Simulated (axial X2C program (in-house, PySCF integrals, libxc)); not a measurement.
CuB: relativistic diatomic calculation

- system: CuB. The reference is closed-shell CuB; the roots are vertical excitation energies. The distance is the PBE0 minimum at charge 0.
- method: EOM-EE-CCSD, two-component X2C with atomic mean-field Coulomb and Gaunt terms, Cu dyall-acv3z, B dyall-av3z (cores contracted) (axial X2C program (in-house, PySCF integrals, libxc))

**Input file**
```
{"zs": [29, 5], "q": 0, "bas": ["dyall-acv3z", "dyall-av3z"], "r0": 1.97, "eom": "ee", "thr": -2.0, "nmax": 88}
```

The line is the task of a batch: nuclear charges, charge, bases, a first guess of the distance and further settings. This report covers the levels named above. The log is that of the reference distance 1.915 Å.

Hardware: 1 thread of Intel Xeon (Granite Rapids), 176 GiB of memory available, shared host.

The run was one of a batch that the task file lists, launched with:
```bash
python <driver script> task.json out
```

**Output**
```
two-component X2C + atomic mean field  HF
basis functions 179  fitting functions 965  grid points 5075
iter        total energy     max residual
   1      -1671.394946006     3.60e+00
   2      -1677.152087413     7.69e-02
   3      -1677.067062832     1.36e-01
   4      -1677.249786581     8.89e-03
   5      -1677.251054052     2.45e-03
   6      -1677.251228856     8.76e-04
   7      -1677.251271677     5.28e-04
   8      -1677.251284825     1.76e-04
   9      -1677.251286496     6.37e-05
  10      -1677.251286833     2.02e-05
  11      -1677.251286854     5.78e-06
  12      -1677.251286858     3.57e-06
  13      -1677.251286860     3.32e-06
  14      -1677.251286862     3.03e-06
  15      -1677.251286865     2.32e-06
  16      -1677.251286870     5.94e-07
  17      -1677.251286871     1.36e-07
converged
one-electron -2417.94806441  Coulomb 771.41472930  exact exchange -70.27675868  xc functional 0.00000000  nuclear repulsion 40.06824835  atomic mean-field constant -0.50944143
correlated 14  virtual 290  natural virtual 88  E(MP2) -0.663249898  MP2 remainder -0.123072600
iter   CCSD correlation   residual
   1     -0.431474871   3.57e-01
   2     -0.476067308   2.97e-01
   3     -0.487720475   8.51e-02
   4     -0.489666011   5.04e-02
   5     -0.490118612   2.45e-02
   6     -0.491142981   1.40e-02
   7     -0.491302768   6.81e-03
   8     -0.491127154   3.70e-03
   9     -0.491240273   1.94e-03
  10     -0.491294354   9.83e-04
  11     -0.491242761   4.76e-04
  12     -0.491270371   3.05e-04
  13     -0.491269831   1.65e-04
  14     -0.491269326   9.36e-05
  15     -0.491269986   5.43e-05
  16     -0.491269969   2.75e-05
  17     -0.491270048   1.68e-05
  18     -0.491270134   1.10e-05
  19     -0.491270001   6.72e-06
  20     -0.491269890   4.47e-06
  21     -0.491270024   3.06e-06
  22     -0.491269956   1.90e-06
  23     -0.491269953   1.30e-06
(T) -0.025279326345046274  T1 0.0801  D1 0.1569  max T2 0.058
EOM-EE-CCSD roots
2*Omega      energy/Eh   energy/eV  one-particle weight
    0       0.02784783      0.7578      0.955
    0       0.02785896      0.7581      0.955
    0       0.07236618      1.9692      0.958
    0       0.11754824      3.1987      0.866  not converged
    0       0.12702599      3.4566      0.874  not converged
    2       0.02814260      0.7658      0.955
    2       0.06215281      1.6913      0.935
    2       0.07238530      1.9697      0.958
    2       0.12714853      3.4599      0.875
    4       0.02844162      0.7739      0.955
    4       0.12724610      3.4625      0.875  not converged
    4       0.14866665      4.0454      0.882  not converged
    6       0.15091501      4.1066      0.883  not converged
```

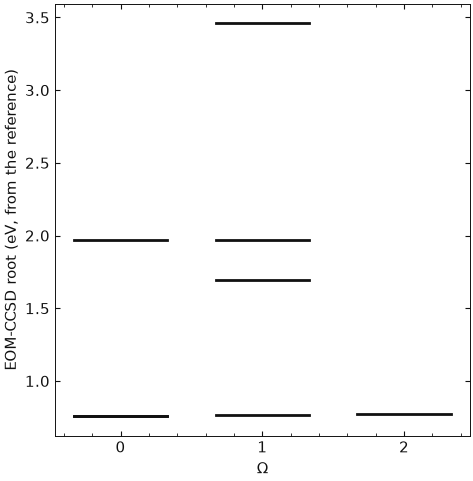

**Figure 1.** EOM-CCSD roots by Ω at 1.92 Å. The lowest has Ω = 0 and lies at 0.758 eV, with one-particle weight 0.95.

**Key numbers**

| quantity | value |
| --- | --- |
| outcome | converged |
| HF energy of the reference CuB | −1677.25129 hartree |
| MP2 energy of the reference CuB | −1677.91454 hartree |
| CCSD energy of the reference CuB (with the MP2 share of the virtual spinors left out of the coupled-cluster step) | −1677.86563 hartree |
| CCSD(T) energy of the reference CuB | −1677.89091 hartree |
| T1 diagnostic (spinor form; for a closed shell √2 times the usual value) | 0.080 |
| wall time | 69 s |
| peak memory | 0.85 GiB |

**Notes**

Limits: some roots did not converge.
